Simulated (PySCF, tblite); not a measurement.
**C4H10O2Si: a rotation path, then NMR shifts on frames**

Aim: move C4H10O2Si (`C=CCO[SiH2]OC`) away from its starting geometry and see how NMR shifts follow the geometry.

Computed with tblite 0.8.0 and PySCF 2.14.0, with density-fitted response routines of our own, on a single molecule in the gas phase. Atoms count from 0, in the outputs and in this text.

## (1) Starting geometry

17 atoms, charge 0, multiplicity 1; geometry from: GFN2-xTB.

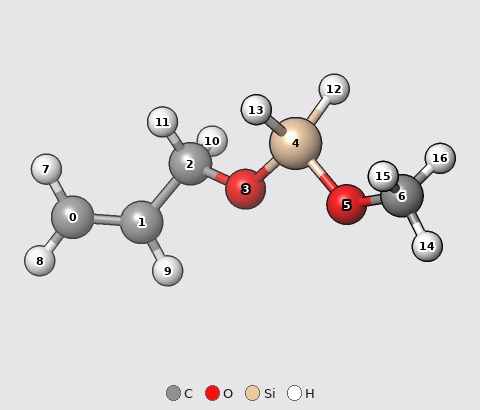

The starting geometry (carbon grey, oxygen red, silicon light orange, hydrogen white), atoms numbered.

## (2) The rotation path with GFN2-xTB

Job settings and geometry (Å):

```
{"job": {"kind": "neb", "xc": "GFN2-xTB", "basis": "xTB", "atoms": [1, 2, 3, 4], "turn": 120}, "charge": 0, "multiplicity": 1}
C     -3.642315     0.808787    -0.020571
C     -2.578002     0.084984     0.266872
C     -1.400436    -0.092518    -0.641425
O     -0.218012    -0.045271     0.098033
Si     1.251086     0.256379    -0.481371
O      2.103051     0.117972     0.879473
C      3.477361     0.281920     0.995705
H     -3.732931     1.335245    -0.956728
H     -4.471242     0.895076     0.660421
H     -2.488098    -0.433433     1.210779
H     -1.467216    -1.073067    -1.137257
H     -1.396132     0.673358    -1.425299
H      1.669603    -0.722302    -1.493651
H      1.343798     1.599346    -1.066351
H      3.756827     0.096179     2.033397
H      3.774286     1.297117     0.719923
H      4.011374    -0.418281     0.348141
```

With the program's defaults for keys left out, this is: GFN2-xTB climbing-image nudged elastic band, gas phase.

Run with:

```bash
$ OMP_NUM_THREADS=1 python probes_run.py task.json out
```

One launch serves the whole session: the jobs run in the order shown.

What it wrote:

```text
image   E - E0 / eV
  0       0.0000
  1       0.0027
  2       0.0022
  3      -0.0018
  4      -0.0096
  5      -0.0201
  6      -0.0305
  7      -0.0376
  8      -0.0393
```

Hardware: 1 thread of AMD EPYC, shared host.

The final band, with the dihedral C1–C2–O3–Si4:

| image | dihedral (°) | energy (eV) | energy (kcal/mol) |
| --- | --- | --- | --- |
| 0 | -160 | 0.000 | 0.0 |
| 1 | -148 | 0.003 | 0.1 |
| 2 | -135 | 0.002 | 0.1 |
| 3 | -123 | -0.002 | 0.0 |
| 4 | -111 | -0.010 | -0.2 |
| 5 | -98 | -0.020 | -0.5 |
| 6 | -86 | -0.030 | -0.7 |
| 7 | -74 | -0.038 | -0.9 |
| 8 | -65 | -0.039 | -0.9 |

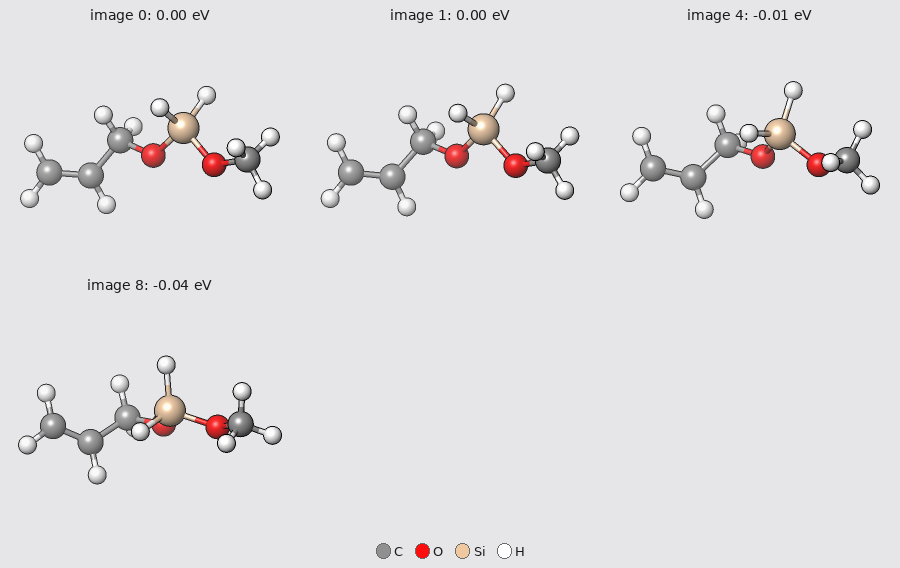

Images along the band.

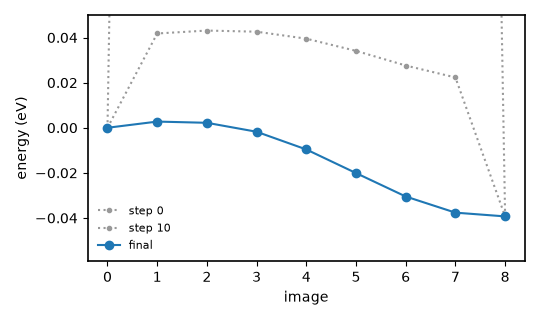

Energy along the band, early and final.

## (3) NMR shieldings: image 0, PBE0/pcSseg-1

Job settings and geometry (Å):

```
{"job": {"kind": "nmr", "xc": "PBE0", "basis": "pcSseg-1", "pop": false}, "charge": 0, "multiplicity": 1}
C     -3.642300     0.808800    -0.020600
C     -2.578000     0.085000     0.266900
C     -1.400400    -0.092500    -0.641400
O     -0.218000    -0.045300     0.098000
Si     1.251100     0.256400    -0.481400
O      2.103100     0.118000     0.879500
C      3.477400     0.281900     0.995700
H     -3.732900     1.335200    -0.956700
H     -4.471200     0.895100     0.660400
H     -2.488100    -0.433400     1.210800
H     -1.467200    -1.073100    -1.137300
H     -1.396100     0.673400    -1.425300
H      1.669600    -0.722300    -1.493700
H      1.343800     1.599300    -1.066400
H      3.756800     0.096200     2.033400
H      3.774300     1.297100     0.719900
H      4.011400    -0.418300     0.348100
```

Method: GIAO PBE0/pcSseg-1 NMR shielding, non-relativistic, gas phase.

What it wrote:

```text
coarse grid: 14344 points
cycle   1  E = -597.6672685232  dE =  9.215e-01  |g| = 9.047e-01  |ddm| = 3.573e+00
cycle   2  E = -597.4464264102  dE =  2.208e-01  |g| = 1.416e+00  |ddm| = 1.835e+00
cycle   3  E = -597.8148831106  dE = -3.685e-01  |g| = 9.824e-02  |ddm| = 1.270e+00
cycle   4  E = -597.8164951212  dE = -1.612e-03  |g| = 4.402e-02  |ddm| = 1.014e-01
cycle   5  E = -597.8169484100  dE = -4.533e-04  |g| = 1.312e-02  |ddm| = 4.039e-02
cycle   6  E = -597.8169858103  dE = -3.740e-05  |g| = 4.925e-03  |ddm| = 1.269e-02
cycle   7  E = -597.8169918670  dE = -6.057e-06  |g| = 3.502e-04  |ddm| = 3.984e-03
final grid: 132896 points
cycle   8  E = -597.8794386850  dE = -2.212e-05  |g| = 1.234e-02  |ddm| = 2.235e-02
cycle   9  E = -597.8794125798  dE =  2.611e-05  |g| = 1.742e-02  |ddm| = 1.741e-02
cycle  10  E = -597.8794666202  dE = -5.404e-05  |g| = 1.476e-03  |ddm| = 1.112e-02
cycle  11  E = -597.8794671035  dE = -4.833e-07  |g| = 1.455e-04  |ddm| = 1.312e-03
cycle  12  E = -597.8794671076  dE = -4.129e-09  |g| = 5.610e-05  |ddm| = 1.727e-04
cycle  13  E = -597.8794671081  dE = -4.868e-10  |g| = 3.010e-05  |ddm| = 6.011e-05
converged SCF energy = -597.8794671081

GIAO shielding tensors (ppm)
atom      isotropic    diamagn.    paramagn.     s11        s22        s33       span
  0 C       67.103     252.431    -185.328    -45.554     81.548    165.314    210.867
  1 C       38.545     255.222    -216.677    -80.964     49.162    147.435    228.399
  2 C      120.612     242.980    -122.368     98.570    111.443    151.823     53.253
  3 O      304.250     401.236     -96.986    259.384    308.097    345.270     85.886
  4 Si     379.445     883.839    -504.394    344.864    356.435    437.037     92.173
  5 O      329.655     401.770     -72.115    295.679    325.861    367.426     71.746
  6 C      136.868     239.138    -102.270    110.529    114.459    185.615     75.086
  7 H       26.353      30.381      -4.028     23.215     25.698     30.146      6.931
  8 H       26.370      27.408      -1.038     23.517     25.529     30.066      6.549
  9 H       25.270      31.433      -6.163     22.633     24.643     28.534      5.901
 10 H       26.934      29.985      -3.050     22.183     27.092     31.527      9.344
 11 H       27.566      31.925      -4.359     23.119     27.131     32.450      9.331
 12 H       26.852      31.909      -5.057     23.939     24.969     31.648      7.710
 13 H       26.880      32.177      -5.297     23.918     25.074     31.647      7.729
 14 H       27.716      26.982       0.734     23.419     25.620     34.109     10.690
 15 H       27.992      27.091       0.902     23.720     25.820     34.437     10.717
 16 H       28.008      27.065       0.942     23.782     25.791     34.449     10.667
```

It took 51 s on 1 thread of AMD EPYC, shared host; peak memory 0.8 GiB.

The references, computed at this level on geometries of the same kind, shield at (ppm): ¹H TMS 31.72, ¹³C TMS 186.9, ²⁹Si TMS 349.2, ¹⁷O H2O 336.1. Their shielding less the atom's gives the shift. The references are single molecules in the gas phase, so shifts against H2O, NH3, PH3, H3PO4 or CFCl3 are not on the usual liquid scales and can be off by tens of ppm. Each atom is listed at this fixed geometry, with no averaging over motion; a spectrum would average atoms that exchange fast.

| atoms | environment | σ (ppm) | δ (ppm) |
| --- | --- | --- | --- |
| C1 | alkene CH | 38.5 | 148.4 |
| C0 | terminal =CH2 carbon | 67.1 | 119.8 |
| C2 | allylic sp3 CH2 bonded to O | 120.6 | 66.3 |
| C6 | methyl carbon bonded to O | 136.9 | 50.1 |
| H9 | hydrogen on an alkene CH | 25.27 | 6.45 |
| H7 | hydrogen on a terminal =CH2 carbon | 26.35 | 5.36 |
| H8 | hydrogen on a terminal =CH2 carbon | 26.37 | 5.35 |
| H12 | hydrogen on a silicon bonded to 2 O | 26.85 | 4.87 |
| H13 | hydrogen on a silicon bonded to 2 O | 26.88 | 4.84 |
| H10 | hydrogen on an allylic sp3 CH2 bonded to O | 26.93 | 4.78 |
| H11 | hydrogen on an allylic sp3 CH2 bonded to O | 27.57 | 4.15 |
| H14 | hydrogen on a methyl carbon bonded to O | 27.72 | 4.00 |
| H15 | hydrogen on a methyl carbon bonded to O | 27.99 | 3.72 |
| H16 | hydrogen on a methyl carbon bonded to O | 28.01 | 3.71 |
| O3 | oxygen bonded to C, Si | 304.3 | 31.8 |
| O5 | oxygen bonded to C, Si | 329.7 | 6.4 |
| Si4 | silicon bonded to 2 O, 2 H | 379.4 | -30.3 |

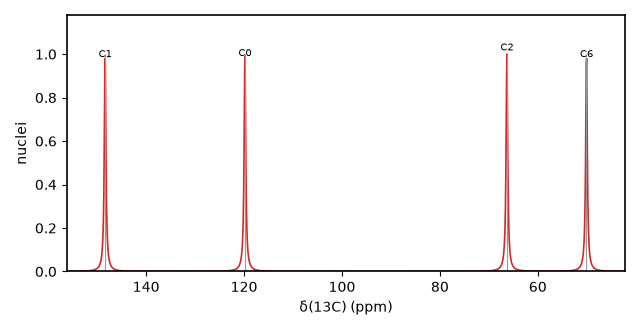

¹³C lines at the computed shifts, without couplings. Lines are broadened to a width of 0.39 ppm (Lorentzian).

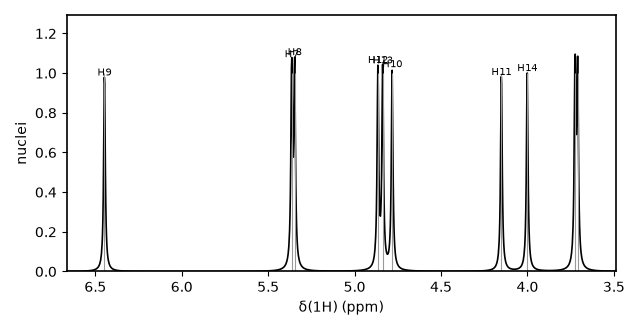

¹H lines at the computed shifts, without couplings. Lines are broadened to a width of 0.01 ppm (Lorentzian).

## (4) NMR shieldings: image 1, PBE0/pcSseg-1

Job settings and geometry (Å):

```
{"job": {"kind": "nmr", "xc": "PBE0", "basis": "pcSseg-1", "pop": false}, "charge": 0, "multiplicity": 1}
C     -3.578900     0.870300    -0.037400
C     -2.559900     0.093400     0.276400
C     -1.409400    -0.207900    -0.635300
O     -0.209300    -0.167600     0.075700
Si     1.229500     0.285100    -0.479300
O      2.089300     0.072400     0.866900
C      3.455900     0.283700     0.990200
H     -3.652600     1.349100    -1.000500
H     -4.389600     1.046600     0.648700
H     -2.490700    -0.376300     1.247500
H     -1.531300    -1.220600    -1.048000
H     -1.386700     0.493900    -1.476100
H      1.703000    -0.557100    -1.587000
H      1.257200     1.679900    -0.938600
H      3.750200     0.025600     2.008000
H      3.706800     1.329400     0.795900
H      4.009500    -0.338400     0.282900
```

With the program's defaults for keys left out, this is: GIAO PBE0/pcSseg-1 NMR shielding, non-relativistic, gas phase.

What it wrote:

```text
coarse grid: 14344 points
cycle   1  E = -597.6667602371  dE =  9.219e-01  |g| = 9.051e-01  |ddm| = 3.572e+00
cycle   2  E = -597.4455583453  dE =  2.212e-01  |g| = 1.417e+00  |ddm| = 1.832e+00
cycle   3  E = -597.8143984660  dE = -3.688e-01  |g| = 9.912e-02  |ddm| = 1.270e+00
cycle   4  E = -597.8160453232  dE = -1.647e-03  |g| = 4.435e-02  |ddm| = 1.024e-01
cycle   5  E = -597.8165053764  dE = -4.601e-04  |g| = 1.332e-02  |ddm| = 4.066e-02
cycle   6  E = -597.8165439719  dE = -3.860e-05  |g| = 4.946e-03  |ddm| = 1.285e-02
cycle   7  E = -597.8165500743  dE = -6.102e-06  |g| = 3.462e-04  |ddm| = 4.005e-03
final grid: 132896 points
cycle   8  E = -597.8788801351  dE = -2.162e-05  |g| = 1.233e-02  |ddm| = 2.135e-02
cycle   9  E = -597.8788537795  dE =  2.636e-05  |g| = 1.745e-02  |ddm| = 1.731e-02
cycle  10  E = -597.8789079288  dE = -5.415e-05  |g| = 1.465e-03  |ddm| = 1.111e-02
cycle  11  E = -597.8789084054  dE = -4.766e-07  |g| = 1.471e-04  |ddm| = 1.305e-03
cycle  12  E = -597.8789084095  dE = -4.122e-09  |g| = 5.981e-05  |ddm| = 1.742e-04
cycle  13  E = -597.8789084101  dE = -5.728e-10  |g| = 3.127e-05  |ddm| = 6.267e-05
converged SCF energy = -597.8789084101

GIAO shielding tensors (ppm)
atom      isotropic    diamagn.    paramagn.     s11        s22        s33       span
  0 C       66.884     252.518    -185.634    -45.388     81.292    164.750    210.137
  1 C       38.552     255.630    -217.079    -81.474     48.864    148.266    229.740
  2 C      120.542     242.529    -121.987     97.195    112.992    151.438     54.243
  3 O      307.694     401.421     -93.727    260.058    319.591    343.432     83.374
  4 Si     380.515     883.857    -503.343    343.631    357.480    440.433     96.801
  5 O      329.795     401.762     -71.966    297.568    325.605    366.214     68.646
  6 C      136.971     239.429    -102.458    110.646    114.658    185.609     74.963
  7 H       26.356      30.475      -4.119     23.217     25.733     30.117      6.899
  8 H       26.381      27.467      -1.087     23.545     25.528     30.070      6.525
  9 H       25.254      31.398      -6.144     22.569     24.735     28.460      5.891
 10 H       26.907      29.635      -2.728     22.134     27.017     31.568      9.434
 11 H       27.610      31.994      -4.384     23.116     27.147     32.568      9.453
 12 H       26.835      31.855      -5.020     23.903     24.949     31.654      7.751
 13 H       26.874      32.287      -5.414     23.946     25.107     31.569      7.623
 14 H       27.722      27.046       0.676     23.421     25.628     34.118     10.697
 15 H       28.007      27.235       0.772     23.731     25.835     34.455     10.724
 16 H       28.017      27.104       0.914     23.761     25.814     34.476     10.715
```

Wall time 46 s (1 thread of AMD EPYC, shared host); peak memory 0.79 GiB.

This run: δ C1 148.4, C0 120.0, C2 66.4, C6 50.0, H9 6.46, H7 5.36 ppm.

## (5) Nuclear shieldings: image 4, PBE0/pcSseg-1

Job settings and geometry (Å):

```
{"job": {"kind": "nmr", "xc": "PBE0", "basis": "pcSseg-1", "pop": false}, "charge": 0, "multiplicity": 1}
C     -3.384500     1.004600    -0.169200
C     -2.465900     0.167100     0.272800
C     -1.431800    -0.493500    -0.587900
O     -0.185800    -0.501500     0.041400
Si     1.113000     0.344400    -0.386300
O      2.107800    -0.112100     0.797000
C      3.433100     0.280100     0.931900
H     -3.454400     1.273800    -1.210700
H     -4.116200     1.443000     0.487700
H     -2.403400    -0.094200     1.319800
H     -1.715900    -1.542800    -0.750300
H     -1.374600     0.000200    -1.563700
H      1.603700    -0.052300    -1.712800
H      0.900200     1.796800    -0.397900
H      3.851200    -0.222900     1.805000
H      3.506100     1.362200     1.068800
H      4.010400     0.008600     0.044600
```

Level: GIAO PBE0/pcSseg-1 NMR shielding, non-relativistic, gas phase.

What it wrote:

```text
coarse grid: 14344 points
cycle   1  E = -597.6667787749  dE =  9.199e-01  |g| = 9.043e-01  |ddm| = 3.566e+00
cycle   2  E = -597.4480755343  dE =  2.187e-01  |g| = 1.412e+00  |ddm| = 1.830e+00
cycle   3  E = -597.8139165731  dE = -3.658e-01  |g| = 1.013e-01  |ddm| = 1.271e+00
cycle   4  E = -597.8156890449  dE = -1.772e-03  |g| = 4.347e-02  |ddm| = 1.049e-01
cycle   5  E = -597.8161373851  dE = -4.483e-04  |g| = 1.233e-02  |ddm| = 3.957e-02
cycle   6  E = -597.8161690638  dE = -3.168e-05  |g| = 5.056e-03  |ddm| = 1.223e-02
cycle   7  E = -597.8161754442  dE = -6.380e-06  |g| = 3.392e-04  |ddm| = 4.087e-03
final grid: 132896 points
cycle   8  E = -597.8790008633  dE = -2.415e-05  |g| = 1.231e-02  |ddm| = 2.183e-02
cycle   9  E = -597.8789746597  dE =  2.620e-05  |g| = 1.738e-02  |ddm| = 1.757e-02
cycle  10  E = -597.8790288469  dE = -5.419e-05  |g| = 1.507e-03  |ddm| = 1.128e-02
cycle  11  E = -597.8790293456  dE = -4.987e-07  |g| = 1.468e-04  |ddm| = 1.332e-03
cycle  12  E = -597.8790293498  dE = -4.216e-09  |g| = 5.709e-05  |ddm| = 1.752e-04
cycle  13  E = -597.8790293503  dE = -4.984e-10  |g| = 3.059e-05  |ddm| = 6.148e-05
converged SCF energy = -597.8790293503

GIAO shielding tensors (ppm)
atom      isotropic    diamagn.    paramagn.     s11        s22        s33       span
  0 C       66.705     252.824    -186.118    -45.670     80.864    164.922    210.592
  1 C       38.316     256.622    -218.306    -81.000     47.721    148.226    229.226
  2 C      120.240     242.246    -122.006     93.988    116.109    150.624     56.636
  3 O      309.855     400.584     -90.729    271.833    321.847    335.885     64.053
  4 Si     380.740     883.914    -503.174    343.817    357.446    440.956     97.139
  5 O      329.953     401.488     -71.535    298.069    326.347    365.443     67.373
  6 C      136.871     239.836    -102.965    110.507    114.564    185.542     75.035
  7 H       26.365      30.637      -4.272     23.202     25.866     30.026      6.823
  8 H       26.380      27.823      -1.444     23.487     25.576     30.076      6.589
  9 H       25.267      31.654      -6.387     22.444     25.001     28.356      5.912
 10 H       26.893      29.039      -2.146     22.029     26.942     31.708      9.678
 11 H       27.617      32.091      -4.475     23.381     26.917     32.551      9.170
 12 H       26.878      32.032      -5.154     23.870     24.995     31.769      7.899
 13 H       26.919      32.676      -5.757     23.821     25.607     31.328      7.507
 14 H       27.715      26.997       0.718     23.437     25.581     34.125     10.688
 15 H       28.010      27.615       0.395     23.738     25.870     34.424     10.686
 16 H       28.016      27.172       0.844     23.747     25.821     34.479     10.732
```

It took 46 s on 1 thread of AMD EPYC, shared host; peak memory 0.82 GiB.

In short: δ C1 148.6, C0 120.2, C2 66.7, C6 50.1, H9 6.45, H7 5.35 ppm.

## (6) Nuclear shieldings: image 8, PBE0/pcSseg-1

Job settings and geometry (Å):

```
{"job": {"kind": "nmr", "xc": "PBE0", "basis": "pcSseg-1", "pop": false}, "charge": 0, "multiplicity": 1}
C     -3.058900     1.136200    -0.442400
C     -2.314500     0.255000     0.196500
C     -1.475700    -0.791800    -0.468600
O     -0.165900    -0.803300     0.015600
Si     0.906300     0.386600    -0.155900
O      2.159500    -0.292100     0.598400
C      3.406800     0.290500     0.784800
H     -3.121500     1.150800    -1.518400
H     -3.647700     1.870300     0.080900
H     -2.250600     0.254000     1.275500
H     -1.892900    -1.785300    -0.258300
H     -1.473300    -0.637000    -1.554000
H      1.198500     0.665400    -1.567600
H      0.486200     1.636600     0.486800
H      4.060600    -0.446300     1.253300
H      3.334000     1.169100     1.431200
H      3.842000     0.602800    -0.167900
```

Method: GIAO PBE0/pcSseg-1 NMR shielding, non-relativistic, gas phase.

What it wrote:

```text
coarse grid: 14344 points
cycle   1  E = -597.6702842551  dE =  9.201e-01  |g| = 8.999e-01  |ddm| = 3.561e+00
cycle   2  E = -597.4511631731  dE =  2.191e-01  |g| = 1.410e+00  |ddm| = 1.820e+00
cycle   3  E = -597.8155594073  dE = -3.644e-01  |g| = 1.048e-01  |ddm| = 1.265e+00
cycle   4  E = -597.8175280302  dE = -1.969e-03  |g| = 4.331e-02  |ddm| = 1.103e-01
cycle   5  E = -597.8179800791  dE = -4.520e-04  |g| = 1.148e-02  |ddm| = 3.966e-02
cycle   6  E = -597.8180052643  dE = -2.519e-05  |g| = 5.108e-03  |ddm| = 1.172e-02
cycle   7  E = -597.8180115192  dE = -6.255e-06  |g| = 3.669e-04  |ddm| = 4.073e-03
final grid: 132896 points
cycle   8  E = -597.8806251695  dE = -2.581e-05  |g| = 1.209e-02  |ddm| = 2.298e-02
cycle   9  E = -597.8805991804  dE =  2.599e-05  |g| = 1.716e-02  |ddm| = 1.727e-02
cycle  10  E = -597.8806522295  dE = -5.305e-05  |g| = 1.513e-03  |ddm| = 1.107e-02
cycle  11  E = -597.8806527290  dE = -4.995e-07  |g| = 1.509e-04  |ddm| = 1.322e-03
cycle  12  E = -597.8806527337  dE = -4.798e-09  |g| = 4.821e-05  |ddm| = 1.812e-04
cycle  13  E = -597.8806527341  dE = -3.658e-10  |g| = 2.317e-05  |ddm| = 5.284e-05
converged SCF energy = -597.8806527341

GIAO shielding tensors (ppm)
atom      isotropic    diamagn.    paramagn.     s11        s22        s33       span
  0 C       64.855     253.506    -188.650    -47.318     78.221    163.663    210.981
  1 C       38.673     258.629    -219.956    -80.625     45.532    151.113    231.738
  2 C      117.791     242.093    -124.302     93.162    112.043    148.166     55.004
  3 O      295.554     398.706    -103.152    260.123    290.335    336.205     76.082
  4 Si     378.304     883.832    -505.528    345.549    356.055    433.307     87.758
  5 O      330.624     400.786     -70.162    295.011    330.724    366.137     71.125
  6 C      136.739     240.317    -103.578    110.161    114.476    185.580     75.418
  7 H       26.286      30.847      -4.561     23.083     26.018     29.757      6.674
  8 H       26.364      28.531      -2.167     23.469     25.632     29.992      6.522
  9 H       25.318      32.479      -7.161     22.297     25.567     28.090      5.793
 10 H       26.880      28.598      -1.719     22.360     26.644     31.636      9.276
 11 H       27.430      31.560      -4.130     23.631     26.528     32.131      8.501
 12 H       26.934      32.500      -5.567     23.886     25.319     31.596      7.709
 13 H       26.810      33.148      -6.339     23.206     26.417     30.806      7.600
 14 H       27.709      26.890       0.819     23.430     25.522     34.176     10.746
 15 H       27.992      27.969       0.023     23.721     25.888     34.367     10.647
 16 H       28.041      27.575       0.467     23.764     25.862     34.497     10.733
```

Wall time 46 s (1 thread of AMD EPYC, shared host); peak memory 0.83 GiB.

Key values: δ C1 148.3, C0 122.1, C2 69.1, C6 50.2, H9 6.40, H7 5.43 ppm.

## (7) Run by run: NMR shifts

Shifts (ppm) of some atoms, chosen among heavy atoms and hydrogens apart, with basis size and wall time:

| frame | C0 | C2 | H13 | H11 | O3 | O5 | Si4 | functions | time |
| --- | --- | --- | --- | --- | --- | --- | --- | --- | --- |
| image 0 | 119.8 | 66.3 | 4.84 | 4.15 | 31.8 | 6.4 | -30.3 | 176 | 51 s |
| image 1 | 120.0 | 66.4 | 4.84 | 4.11 | 28.4 | 6.3 | -31.4 | 176 | 46 s |
| image 4 | 120.2 | 66.7 | 4.80 | 4.10 | 26.2 | 6.1 | -31.6 | 176 | 46 s |
| image 8 | 122.1 | 69.1 | 4.91 | 4.29 | 40.5 | 5.5 | -29.1 | 176 | 46 s |

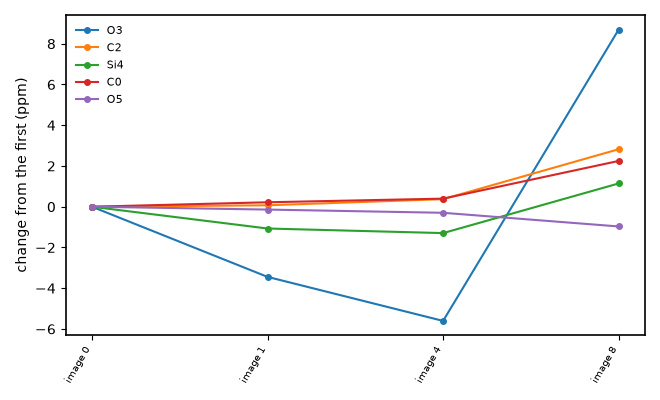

How five of the tabulated atoms move from run to run.

## (8) What came out

| quantity | value |
| --- | --- |
| lowest and highest image | -0.039 and 0.003 eV |
| ¹³C shifts against TMS (PBE0/pcSseg-1, image 0) | 148.4, 119.8, 66.3, 50.1 ppm |
| ¹H shifts against TMS (PBE0/pcSseg-1, image 0) | 6.45, 5.36, 5.35, 4.87, 4.84, 4.78, 4.15, 4.00, 3.72, 3.71 ppm |
| ¹⁷O shifts against H2O (PBE0/pcSseg-1, image 0) | 31.8, 6.4 ppm |
| ²⁹Si shifts against TMS (PBE0/pcSseg-1, image 0) | -30.3 ppm |
| range of the shift of O3 | 26.2 to 40.5 ppm |

What this shows: The band dips 0.9 kcal/mol below its start, so the start is not the lowest point of the turn; from the lowest image the climb to the highest is 1.0 kcal/mol (GFN2-xTB, rough). Shifts at one fixed geometry are not the observed spectrum, which averages over the motion. In the first frame run (image 0): Shielding is most anisotropic at C1 (span 228 ppm, paramagnetic term -217 ppm). In ppm, O3 moves most: its shift spreads over 14.3 ppm, from 26.2 (image 4) to 40.5 (image 8).
